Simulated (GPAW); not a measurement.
Two runs on SnCl2 (1T monolayer).

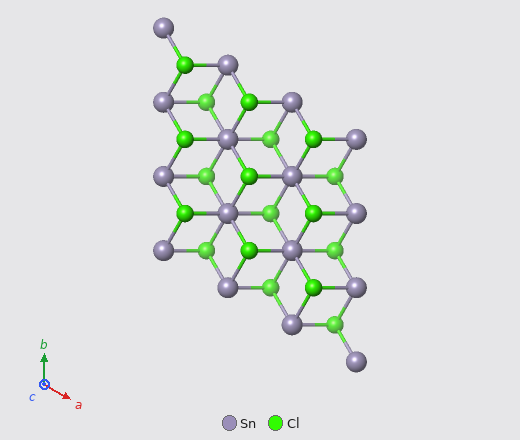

The structure (tin purple, chlorine green). 3×3×1 cells are drawn. Some periodic images of atoms are drawn too.

The cell holds 3 atoms: 1 Sn and 2 Cl. Its edges and angles: a = 4.113 Å, b = 4.113 Å, c = 13.800 Å, α = 90.0°, β = 90.0°, γ = 120.0°. Vacuum lies along c.

```
Sn Cl
1.0
     4.11287    0.00000    0.00000
    -2.05644    3.56185    0.00000
     0.00000    0.00000   13.80000
Sn Cl
1 2
Cartesian
  0.0000 0.0000 6.9000
  0.0000 2.3746 8.4013
  2.0564 1.1873 5.3987
```

The structure was relaxed with LDA. The runs that relaxed it are not among those shown.

The first (GPAW, one-shot HSE06 on LDA, PAW, 6×6×1 mesh, static) moved the gap on the mesh from 2.12 eV to 3.19 eV.

Question: What gap does the second give (GPAW, G0W0 on LDA, extrapolated in the cutoff, PAW, 6×6×1 mesh, screening to 80 eV, full frequency, Hilbert transform)?

4.23 eV, that is +1.04 eV from the first. The hybrid holds a fixed share of exchange, while G0W0 computes the screening of this system.

These stock PAW sets were not made for GW.

In the G0W0, extrapolated in the cutoff run levels were corrected at 2 k points alone, so a gap called «on the mesh» is the least over those, and an edge elsewhere would be missed.

Measured cost of this study's runs, whether or not they are used above (GPAW, SnCl2, 3 atoms, cutoff 450 eV), all on 4 MPI ranks of Arm Neoverse V1, shared host:

| run | level | k-mesh | bands | screening cutoff | frequencies | wall time |
| --- | --- | --- | --- | --- | --- | --- |
| SCF | LDA | 9×9×1 | – | – | – | 8.2 s |
| states at fixed density | LDA | 6×6×1 | 338 | – | – | 2.5 min |
| hybrid levels | HSE06 on LDA | 6×6×1 | – | – | – | 4.3 s |
| G0W0 | LDA | 6×6×1 | – | 80 eV | full frequency | 6.9 min |

Each time is that of one step. Some steps read the files of earlier runs, which need not all be listed here.

[Paths, hosts, dates, memory and timing lines, banners, echoed tables and standing remarks are left out of the program output.]

[Logs are printed without paths, hosts, clocks, repeated set-up lines and the standing remarks that a program may print on its own settings, such as how far it seeks lower states.]

[Runs of the session that timed out or met a known fault of the program may be left out.]

[Hosts, paths, dates, database ids (printed as entryN), source tags and the programs' standing remarks are cut or masked in the printed files.]
